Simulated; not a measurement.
# CH3NSi (SMILES N#C[SiH3]): what the fields show

Input file:

```
crystal:
  periodic: [false, false, false]
  atoms:
    - symbol: C
      position_ang: [-0.697538, -1.954258, 2.195533]
    - symbol: N
      position_ang: [-0.284621, -1.940849, 3.271004]
    - symbol: Si
      position_ang: [-1.360681, -1.975734, 0.467105]
    - symbol: H
      position_ang: [-0.960612, -0.712199, -0.178626]
    - symbol: H
      position_ang: [-2.827813, -2.091502, 0.554662]
    - symbol: H
      position_ang: [-0.771656, -3.138973, -0.220983]
basis:
  gaussian:
    orbitals: def2-TZVPD
total_charge: 0
output:
  forces: true
  orbitals: {seedname: orbitals}
hamiltonian:
  xc: pbe0
```

Launched as:

```sh
dft run input.yaml --threads 2 --pin off --max-ram 4350MiB --events-out events.jsonl --progress --plain --runs-dir runs
```

Geometry: B3LYP-D4/def2-TZVP.

Method: isolated molecule in a Gaussian basis; Kohn-Sham density functional theory, functional PBE0.

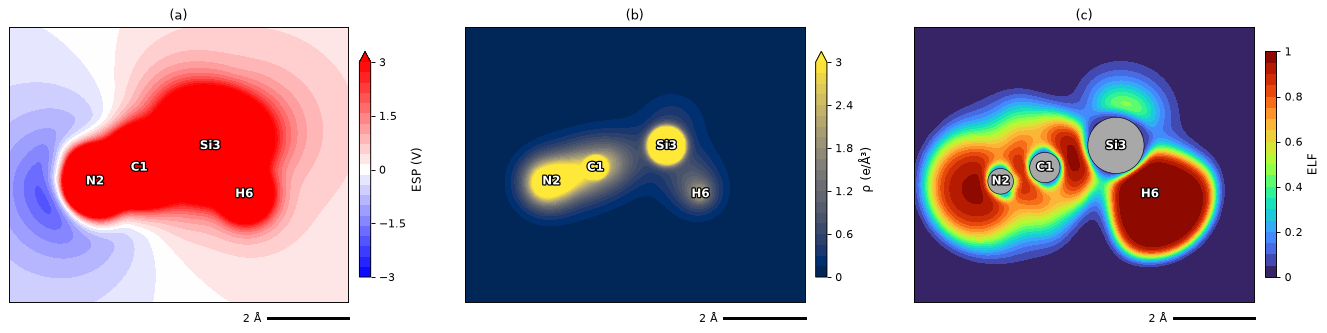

Figure 1. (a) molecular electrostatic potential; (b) total electron density; (c) ELF on the plane of atoms C1, Si3 and H6. Grey discs cover the atomic cores in the ELF map.

### Interpret the plot.

The plane passes through C, N, Si and H nuclei.
C–N (1.15 Å): ρ at the midpoint is about 3.8 e/Å³; the ELF peaks at about 0.85 between the atoms; a multiple bond.
C–Si (1.85 Å): ρ is about 0.93 e/Å³ halfway; the ELF peaks at about 0.95 between the atoms, as expected for localised, covalent bonding.
Si–H (1.47 Å): ρ at the midpoint is about 0.83 e/Å³; the ELF climbs to about 1 towards the hydrogen, as it does in any bond to H.
The ELF also peaks beside N2, away from the bonds: lone-pair regions.
In this plane, outside the dense part of the molecule, the potential is most negative (−1.9 V) near N2.

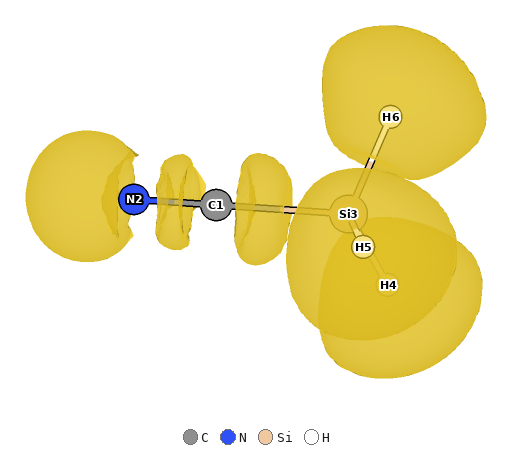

Figure 2. Isosurface of the ELF at 0.8 (yellow), seen at a tilt. Core shells and regions of very low density are left out.

### Where are the electrons localised?

The surface consists of one region between bonded C–N atoms (shared pairs), one region between bonded C–Si atoms (shared pairs), three regions around hydrogen nuclei and one lobe on N, pointing away from the bonds (lone pairs).

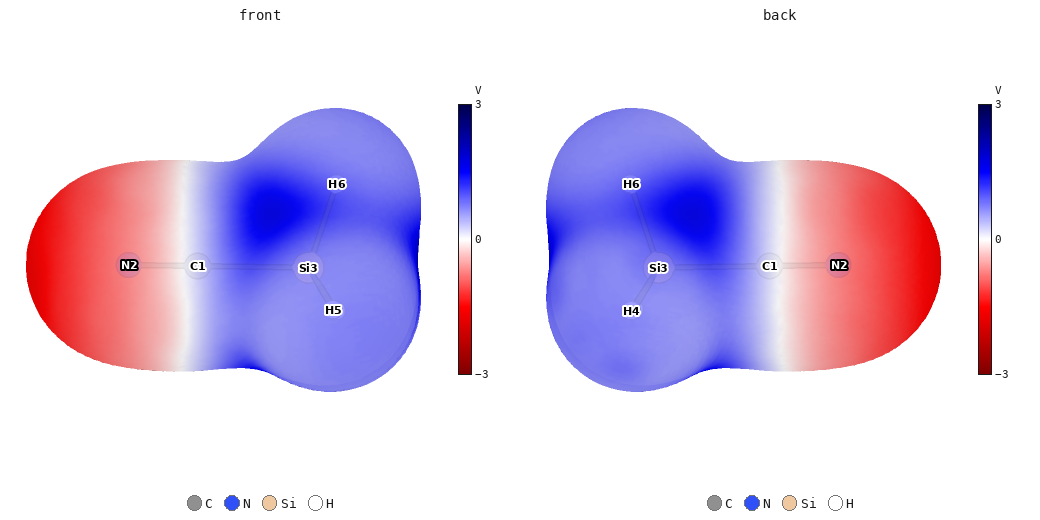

Figure 3. The molecular electrostatic potential painted on the density surface at 0.002 e/bohr³, seen from the front and from behind; the colour scale runs from red (negative) to blue (positive).

### Describe the electrostatic potential map.

The most negative region (about −1.7 V) lies over N2, the most positive (about +2.1 V) over Si3. N2 is a likely acceptor of a hydrogen bond.

### How polar is the molecule by this calculation?

Its dipole moment is 3.53 D.

The run behind this (6 atoms in its input) took 1.4 s of wall time on 2 threads of Intel Xeon Platinum 8488C (Sapphire Rapids). The host was shared, and the program was a development build.
